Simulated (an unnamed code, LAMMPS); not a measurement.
**Amorphous Si0.40C0.60 (202 atoms): cost and accuracy of settings**

Aim: see how far forces, energy and pressure of amorphous Si0.40C0.60 (202 atoms) move when the settings change, and what each change costs. A setting counts as converged where the r.m.s. difference of forces stays under 1 % of the r.m.s. force.

Method: Kohn-Sham DFT, PBE, PAW (set soft_2), plane waves, in the unnamed code.

**1. The structure**

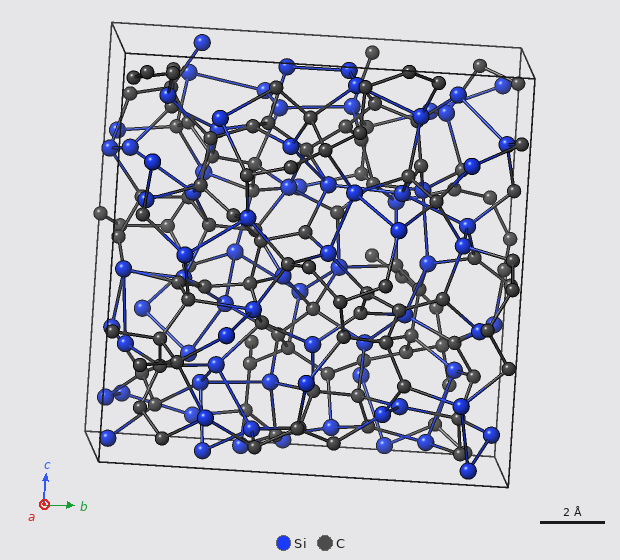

The cell as given, slightly off an axis (silicon blue, carbon dark grey). Some periodic images of atoms are drawn too.

The cell holds 202 atoms: 81 Si and 121 C. Its edges and angles: a = 12.910 Å, b = 12.910 Å, c = 12.910 Å, α = 90.0°, β = 90.0°, γ = 90.0°. 202 atoms (81 Si, 121 C) placed at random at 2.88 g/cm³, melted at 4500 K for 10 ps at fixed volume with the Erhart-Albe potential (Erhart and Albe, Phys. Rev. B 71, 035211 (2005)). Quenched from 4500 K to 700 K at 100 K/ps and fixed volume, held 5 ps, then minimised at fixed cell.

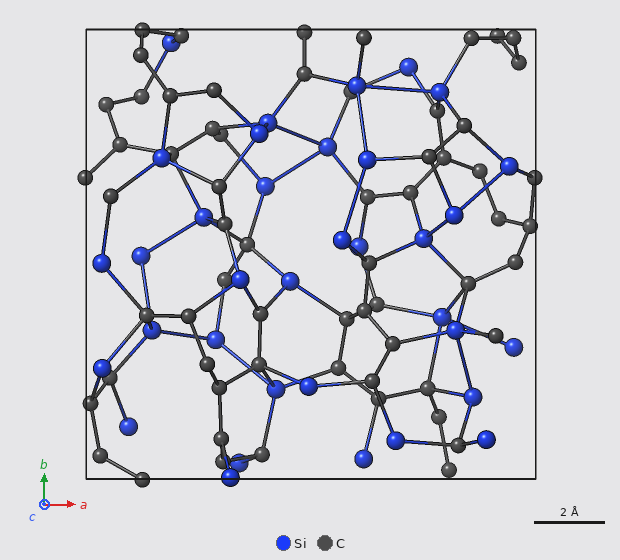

A slice 6 Å thick through the middle of the cell.

Before any run, some limits are plain. The quench rate of 100 K/ps is orders of magnitude faster than experiment, which tends to freeze in extra defects. The network of bonds at the start is that of the classical potential that made the cell, and needn't be the one that DFT or experiment would give. The Brillouin zone is sampled at Γ only, in a cell whose shortest periodic width is 13 Å.

**2. The classical run that made the cell**

A classical potential makes the cell.

This step: classical MD, Erhart-Albe potential (Erhart and Albe, Phys. Rev. B 71, 035211 (2005)) (LAMMPS 22 Jul 2025 - Update 4).

File in.lmp:

```
# melt-quench of Si81C121
units metal
atom_style atomic
boundary p p p
region box block 0 12.9103 0 12.9103 0 12.9103
create_box 2 box
mass 1 28.0850   # Si
mass 2 12.0110   # C
create_atoms 1 random 81 179359 NULL overlap 1.58 maxtry 2000
create_atoms 2 random 121 179366 NULL overlap 1.58 maxtry 2000
pair_style tersoff
pair_coeff * * SiC_Erhart-Albe.tersoff Si C
neigh_modify delay 0 every 1 check yes
thermo_style custom step time temp pe press density
thermo_modify norm yes
timestep 0.0005
thermo 100
min_style cg
minimize 1e-4 1e-4 200 2000
reset_timestep 0
velocity all create 4500 179360 mom yes dist gaussian
fix lim all nve/limit 0.05
fix lan all langevin 4500 4500 0.05 179361 zero yes
thermo 500
run 1000 post no
unfix lim
unfix lan
thermo 3333
fix md all nvt temp 4500 4500 0.05
run 20000 post no
unfix md
thermo 7600
fix md all nvt temp 4500 700 0.05
run 76000 post no
unfix md
thermo 5000
fix md all nvt temp 700 700 0.05
run 10000 post no
unfix md
thermo 100
min_style cg
minimize 0 1e-3 2000 20000
write_dump all custom glass.dump id type xs ys zs modify sort id
```

On the command line:

```
lmp -in in.lmp -log none -nocite
```

Numbers of over 12 decimals in the logs are rounded to 6 here.

Log:

```text
LAMMPS (22 Jul 2025 - Update 4)
Created orthogonal box = (0 0 0) to (12.9103 12.9103 12.9103)
Created 81 atoms
Created 121 atoms
   Step          Time           Temp          PotEng         Press         Density
         0   0              0             -1.544871       849807.61      2.8770084
        61   0.0305         0             -5.0875136      207123.04      2.8770084
Minimization stats:
  Stopping criterion = energy tolerance
  Energy initial, next-to-last, final =
     -1.54487100795922  -5.08700536077042  -5.08751357177978
  Force two-norm initial, final = 263.99371 24.494204
  Iterations, force evaluations = 61 99
   Step          Time           Temp          PotEng         Press         Density
         0   0              4500          -5.0875136      265157.14      2.8770084
       500   0.25           5193.0566     -5.0628935      353946.22      2.8770084
      1000   0.5            4246.8567     -5.1118605      312419.74      2.8770084
   Step          Time           Temp          PotEng         Press         Density
      1000   0.5            4246.8567     -5.1118605      312419.74      2.8770084
[... 1 lines left out ...]
      6666   3.333          4536.7083     -5.3068641      250668.54      2.8770084
      9999   4.9995         4179.8101     -5.2141751      312260.26      2.8770084
     13332   6.666          4768.5355     -5.1886117      275067.99      2.8770084
     16665   8.3325         4455.5298     -5.1638712      302856.47      2.8770084
     19998   9.999          4912.9851     -5.3098224      318129.68      2.8770084
[... 1 line left out ...]
   Step          Time           Temp          PotEng         Press         Density
[... 12 lines left out ...]
   Step          Time           Temp          PotEng         Press         Density
[... 4 lines left out ...]
   Step          Time           Temp          PotEng         Press         Density
[... 17 lines left out ...]
    108700   54.35          772.744       -6.0896394      54338.939      2.8770084
    108800   54.4           772.744       -6.0896394      54338.939      2.8770084
    108900   54.45          772.744       -6.0896394      54338.939      2.8770084
    109000   54.5           772.744       -6.0896394      54338.939      2.8770084
Minimization stats:
  Stopping criterion = max iterations
  Energy initial, next-to-last, final =
     -5.99568014000293  -6.08963939336933  -6.08963939336933
  Force two-norm initial, final = 44.620907 0.25401037
  Iterations, force evaluations = 2000 15614
```

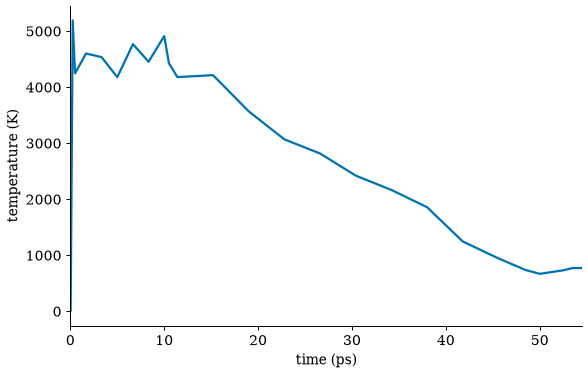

Temperature against time.

**3. Plane-wave single point**

The first run fixes the reference, at a cutoff of 420 eV.

File input.yaml:

```yaml
crystal:
  lattice:
    - [12.9103, 0.0, 0.0]
    - [0.0, 12.9103, 0.0]
    - [0.0, 0.0, 12.9103]
  atoms:
    - { symbol: Si, position: [0.20006, 0.23198, 0.22021] }
    - { symbol: Si, position: [0.92919, 0.87538, 0.18492] }
    - { symbol: Si, position: [0.60734, 0.51675, 0.28989] }
    - { symbol: Si, position: [0.58834, 0.83175, 0.91888] }
    - { symbol: Si, position: [0.30576, 0.21157, 0.9869] }
    - { symbol: Si, position: [0.5668, 0.56344, 0.96047] }
    - { symbol: Si, position: [0.03474, 0.47972, 0.62998] }
    - { symbol: Si, position: [0.38915, 0.81564, 0.05268] }
    - { symbol: Si, position: [0.53731, 0.73855, 0.37155] }
    - { symbol: Si, position: [0.60251, 0.87468, 0.60118] }
    - { symbol: Si, position: [0.39132, 0.8734, 0.23325] }
    - { symbol: Si, position: [0.34064, 0.0356, 0.28225] }
    - { symbol: Si, position: [0.0826, 0.72728, 0.01656] }
    - { symbol: Si, position: [0.85273, 0.24678, 0.84477] }
    - { symbol: Si, position: [0.03856, 0.25757, 0.05826] }
    - { symbol: Si, position: [0.6888, 0.08518, 0.6235] }
    - { symbol: Si, position: [0.45472, 0.03905, 0.01939] }
    - { symbol: Si, position: [0.86066, 0.18227, 0.50715] }
    - { symbol: Si, position: [0.40452, 0.79176, 0.48973] }
    - { symbol: Si, position: [0.74373, 0.57712, 0.93785] }
    - { symbol: Si, position: [0.40721, 0.42745, 0.17786] }
    - { symbol: Si, position: [0.45396, 0.43965, 0.4414] }
    - { symbol: Si, position: [0.66887, 0.37895, 0.07934] }
    - { symbol: Si, position: [0.18299, 0.59099, 0.84521] }
    - { symbol: Si, position: [0.94138, 0.69555, 0.60506] }
    - { symbol: Si, position: [0.49206, 0.0461, 0.73446] }
    - { symbol: Si, position: [0.1684, 0.71384, 0.61901] }
    - { symbol: Si, position: [0.4554, 0.41588, 0.95177] }
    - { symbol: Si, position: [0.12208, 0.49593, 0.38194] }
    - { symbol: Si, position: [0.01191, 0.66184, 0.17868] }
    - { symbol: Si, position: [0.2618, 0.58208, 0.45714] }
    - { symbol: Si, position: [0.09448, 0.11631, 0.31508] }
    [... 164 atom lines left out ...]
    - { symbol: C, position: [0.12326, 0.85065, 0.2721] }
    - { symbol: C, position: [0.12188, 0.94306, 0.63972] }
    - { symbol: C, position: [0.78456, 0.15837, 0.05124] }
    - { symbol: C, position: [0.26971, 0.25512, 0.70894] }
    - { symbol: C, position: [0.63234, 0.23448, 0.77889] }
    - { symbol: C, position: [0.38801, 0.36721, 0.54432] }
kpoints:
  mp_grid: { grid: [1, 1, 1] }
hamiltonian:
  xc: pbe
scf:
  occupations: { method: fermi_dirac, width: 0.025 }
output:
  forces: true
  stress: true
  populations: true
  dos:
    method: { smearing: { sigma: 0.1 } }
    de: 0.1
    projected: { site_lists: { C: [C], Si: [Si] } }
  eigenvalues: true
  write_density: true
  write_potential: true
  volumetric_format: npy
  elf: true
```

On the command line:

```
dft run input.yaml --threads 4 --pin off --max-ram 8192MiB --backend cpu --events-out ev --progress --plain --runs-dir out
```

Log:

```text
Engine: dft, aarch64-unknown-linux-gnu
Pseudopotentials: kind: paw
Pseudopotential: Si, paw, valence charge 4, recommended cutoff 420 eV (normal), Si.paw
Pseudopotential: C, paw, valence charge 4, recommended cutoff 420 eV (normal), C.paw
[... 5 lines on functional and potentials left out ...]
Crystal: 202 atoms, lattice volume = 2151.835 Å³
Basis set: ecut = 420 eV, 42115 PW (Γ), exchange–correlation on 180×180×180 points (8 copies of the dense FFT grid, shifted against one another)
Bands: 606, of which v1, the nominal top of the filled ones, is band 404 counted from 1 (403 counted from 0)
Symmetry: 1 space group operations
Space group: P1 (ITA 1), of the structure as read, at distance tolerance 1.3e-4 Å
k-points: 1
[... 5 lines on functional and potentials left out ...]
Initial density: superposition of atomic densities (neutral atoms: chi_scale 0, normalization atom), corrected by the library's trained network
Initial wavefunctions: pseudopotential atomic-orbital guess
Functional: x = pbe(κ = 0.804, μ = 0.219515), c = pbe(β = 0.066725)
SCF iter   1: F=—  HF=-81720.528470 eV  |F-HF|=—  |Δ(HF+E_count)|=         —  Δρ=9.71e-3  dr2=5.11e0  ethr=1.77e-3  ⟨swp⟩=5.0  Hψ=2542  notcnv=0  defer=167
preconditioner: auto → Kerker (q_TF=auto, 2.317 Å⁻¹)  [metal: Δε(μ)=0.008 eV  Ē_g=11.146 eV  σ=0.025 eV  W_gap=0.08  n_scr=460 (ndim 8)  ℏωp=22.8 eV  f_vac=0.000  D(μ)=70.20/eV (n_scr^D=484)]
SCF iter   2: F=—  HF=-81720.132166 eV  |F-HF|=—  |Δ(HF+E_count)|=   3.96e-1  Δρ=5.15e-3  dr2=1.78e0  ethr=6.33e-4  ⟨swp⟩=1.0  Hψ=697  notcnv=0  defer=169
SCF iter   3: F=—  HF=-81719.927769 eV  |F-HF|=—  |Δ(HF+E_count)|=   2.04e-1  Δρ=1.06e-3  dr2=8.82e-2  ethr=2.20e-4  ⟨swp⟩=3.0  Hψ=687  notcnv=0  defer=171
SCF iter   4: F=—  HF=-81719.918359 eV  |F-HF|=—  |Δ(HF+E_count)|=   9.41e-3  Δρ=3.27e-4  dr2=1.49e-2  ethr=1.09e-5  ⟨swp⟩=3.0  Hψ=806  notcnv=0  defer=176
SCF iter   5: F=—  HF=-81719.917362 eV  |F-HF|=—  |Δ(HF+E_count)|=   9.97e-4  Δρ=1.19e-4  dr2=1.81e-3  ethr=1.84e-6  ⟨swp⟩=2.0  Hψ=461  notcnv=0  defer=176
SCF iter   6: F=—  HF=-81719.917376 eV  |F-HF|=—  |Δ(HF+E_count)|=   1.44e-5  Δρ=4.49e-5  dr2=1.51e-4  ethr=2.24e-7  ⟨swp⟩=3.0  Hψ=936  notcnv=0  defer=176
SCF iter   7: F=—  HF=-81719.917317 eV  |F-HF|=—  |Δ(HF+E_count)|=   5.96e-5  Δρ=1.55e-5  dr2=2.16e-5  ethr=1.87e-8  ⟨swp⟩=3.0  Hψ=883  notcnv=0  defer=176
SCF iter   8: F=—  HF=-81719.916891 eV  |F-HF|=—  |Δ(HF+E_count)|=   4.26e-4  Δρ=6.15e-6  dr2=2.74e-6  ethr=2.67e-9  ⟨swp⟩=2.0  Hψ=887  notcnv=0  defer=176
SCF iter   9: F=—  HF=-81719.916891 eV  |F-HF|=—  |Δ(HF+E_count)|=   2.39e-7  Δρ=2.16e-6  dr2=2.75e-7  ethr=3.39e-10  ⟨swp⟩=3.0  Hψ=930  notcnv=0  defer=176
SCF iter  10: F=-81719.916891 eV  HF=-81719.916891 eV  |F-HF|=2.17e-8  |Δ(HF+E_count)|=   2.40e-8  Δρ=8.09e-7  dr2=4.46e-8  ethr=1.24e-11  ⟨swp⟩=19.0  Hψ=5142  notcnv=0
SCF 1 converged in 10 iterations: F = -81719.916891 eV  dr2 = 4.46e-8
  greatest PAW one-centre occupation: 0.681 electrons in one spin orbital (limit 2), on the C atom at site 134 (counted from 0), in its partial waves of l = 0
SCF converged after 10 iterations
Free energy (F): -81719.916891 eV
Harris-Foulkes:  -81719.916891 eV  (|F-HF|=2.17e-8)
Internal energy: -81719.768914 eV  (E = F + TS)
E sigma→0 (E₀):  -81719.842903 eV
Entropy (-TS):   -0.147976 eV (-0.733 meV/atom)
Fermi energy:    9.401180 eV
--- Per-component energies (eV) ---
  E_band       = 1634.820527
  E_kinetic    = 14315.793448
  E_local      = -18597.119131  (includes V_loc(G=0)·N_el)
  E_nonlocal   = 5350.302633
  E_hartree    = 6310.562923
  E_xc         = -10352.243443
  E_vxc        = -11084.767077  (∫ρ·V_xc dr)
  E_paw        = -53513.293738  (= ΣΔE_a)
  E_vpaw       = -970.513504  (= ΣTr[D̂ρ^β])
  E_aug_tail   = 0.001336  (compensation charges beyond the density's cutoff)
  E_ewald      = -25233.772942
  E_smearing   = -0.147976  (= −TS)
  E_closure    = -0.000000  (closes the sum)
  Σ components = -81719.916891   (vs F -81719.916891, Δ=0.00e0)
--- Forces (eV/Å), atoms counted from 1 ---
  atom   1  Si    -0.58415711    -0.26664051     0.44313298
  atom   2  Si     0.15563797    -0.07978315    -0.21294145
  atom   3  Si     0.49613228     0.75011724     0.79956468
  atom   4  Si     0.59574060     0.34265873    -0.03419545
  atom   5  Si    -0.20127195     0.01975766    -0.00103244
  atom   6  Si     0.71668792     0.03677703    -0.62251288
  atom   7  Si     0.28157062    -0.41054679    -0.22719980
  atom   8  Si    -0.21677222     0.22800743     1.26173062
  atom   9  Si     0.04881429     0.33891985    -0.46644413
  atom  10  Si     0.06811988    -0.22123224    -0.23816396
  atom  11  Si    -0.72768062     0.36721890    -1.12423119
  atom  12  Si     0.47424794    -0.13299641    -0.01732062
  atom  13  Si     0.70429920    -1.01384948    -0.00764082
  atom  14  Si     0.13440482    -0.01169342    -0.12729536
[...]
atom 201  C     -0.10315734     0.12084633     0.34036138
  atom 202  C      0.55353962     0.09047233    -0.98499380
  max |Σ_I F_I| component: 7.00e-5 eV/Å
--- Stress (GPa, compression-positive) ---
        3.339785       1.137452      -0.861807
        1.137452       2.877905       0.145833
       -0.861807       0.145833       7.151564
  P = ⅓ Tr σ = 4.4564 GPa (44.564 kbar)
--- Band table (eV) ---
  k-point 0: bands = ["-8.9777", "-8.7942", "-8.7286", "-8.6766", [... 590 levels ...], "15.8111", "15.8465", "15.8642", "15.9023", "15.9132", "15.9363", "15.9534", "15.9737", "16.0141", "16.0562", "16.0803", "16.1169"]
--- Löwdin populations: 202 sites ---
  site symbol       q [e]
     0     Si      3.7000
     1     Si      3.2184
     2     Si      3.1070
[...]
201      C      4.6292
  spilling = 0.010146 (of n_electrons = 808.000000)
```

Run time: 67 s. Hardware: 4 threads of Arm Neoverse V2, shared host; peak memory 3.3 GiB.

Reading the cycles: dr2 is the Hartree energy of the density residual (eV), the measure of convergence; HF is the Harris–Foulkes estimate of the energy, which meets the free energy F at convergence.

The run gave:

| Quantity | Value |
| --- | --- |
| free energy | -81719.9169 eV |
| free energy per atom | -404.5540 eV/atom |
| SCF cycles | 10 |
| pressure | 4.456 GPa |
| r.m.s. force component | 0.8327 eV/Å |
| longest force | 3.47 eV/Å |
| Fermi energy | 9.401 eV |
| levels partly filled by over 2 per cent | 6 |
| spilling of the projection | 0.01015 |

The r.m.s. force component of 0.83 eV/Å and the pressure of 4.5 GPa set the scale for the differences below.

**4. Dispersion D3(BJ)+ATM**

Semilocal functionals miss long-range dispersion, so a term for it is added. Such a term doesn't depend on the density, so the levels stay.

This step: Kohn-Sham DFT, PBE+D3(BJ) with three-body term, PAW (set soft_2), plane waves (unnamed code).

input.yaml: that of step 3 with these lines changed.

```diff
@@ -11,2 +11,3 @@
   xc: pbe
+  dispersion: d3bjatm
 scf:
@@ -22,5 +23 @@
   eigenvalues: true
-  write_density: true
-  write_potential: true
-  volumetric_format: npy
-  elf: true
```

Log:

```text
[...]
Crystal: 202 atoms, lattice volume = 2151.835 Å³
Basis set: ecut = 420 eV, 42115 PW (Γ), exchange–correlation on 180×180×180 points (8 copies of the dense FFT grid, shifted against one another)
Bands: 606, of which v1, the nominal top of the filled ones, is band 404 counted from 1 (403 counted from 0)
Symmetry: 1 space group operations
[...]
k-points: 1
[...]
SCF iter   1: F=—  HF=-81769.400066 eV  |F-HF|=—  |Δ(HF+E_count)|=         —  Δρ=9.71e-3  dr2=5.11e0  ethr=1.77e-3  ⟨swp⟩=5.0  Hψ=2542  notcnv=0  defer=167
[...]
SCF iter   9: F=—  HF=-81768.788487 eV  |F-HF|=—  |Δ(HF+E_count)|=   2.39e-7  Δρ=2.16e-6  dr2=2.75e-7  ethr=3.39e-10  ⟨swp⟩=3.0  Hψ=930  notcnv=0  defer=176
SCF iter  10: F=-81768.788487 eV  HF=-81768.788487 eV  |F-HF|=2.17e-8  |Δ(HF+E_count)|=   2.43e-8  Δρ=8.07e-7  dr2=4.46e-8  ethr=1.24e-11  ⟨swp⟩=15.0  Hψ=3284  notcnv=0
SCF 1 converged in 10 iterations: F = -81768.788487 eV  dr2 = 4.46e-8
[...]
SCF converged after 10 iterations
Free energy (F): -81768.788487 eV
[...]
Internal energy: -81768.640510 eV  (E = F + TS)
E sigma→0 (E₀):  -81768.714498 eV
Entropy (-TS):   -0.147976 eV (-0.733 meV/atom)
Fermi energy:    9.401180 eV
[...]
Σ components = -81768.788487   (vs F -81768.788487, Δ=0.00e0)
--- Forces (eV/Å), atoms counted from 1 ---
  atom   1  Si    -0.57842093    -0.26065413     0.44057471
  atom   2  Si     0.09354584    -0.08335421    -0.36401282
  atom   3  Si     0.49894084     0.73205478     0.84315816
  atom   4  Si     0.62356351     0.37920464    -0.00145170
[...]
atom 202  C      0.55268256     0.18511346    -0.95507084
  max |Σ_I F_I| component: 7.60e-5 eV/Å
--- Stress (GPa, compression-positive) ---
        0.740837       1.199468      -0.867406
        1.199468       0.265613       0.124000
       -0.867406       0.124000       4.641249
  P = ⅓ Tr σ = 1.8826 GPa (18.826 kbar)
--- Band table (eV) ---
[...]
--- Löwdin populations: 202 sites ---
  site symbol       q [e]
     0     Si      3.7000
     1     Si      3.2184
     2     Si      3.1070
[...]
201      C      4.6292
  spilling = 0.010146 (of n_electrons = 808.000000)
```

It took 67 s on 4 threads; peak memory 3.3 GiB.

Forces differ from the reference by 38 meV/Å r.m.s., 4.6 % of their size; the pressure by -2.6 GPa.

(Part 1 of 3 ends here.)

[Logs are printed without paths, hosts, clocks, repeated set-up lines and the standing remarks that a program may print on its own settings, such as how far it seeks lower states.]

[Hosts, paths, dates, database ids (printed as entryN), source tags and the programs' standing remarks are cut or masked in the printed files.]
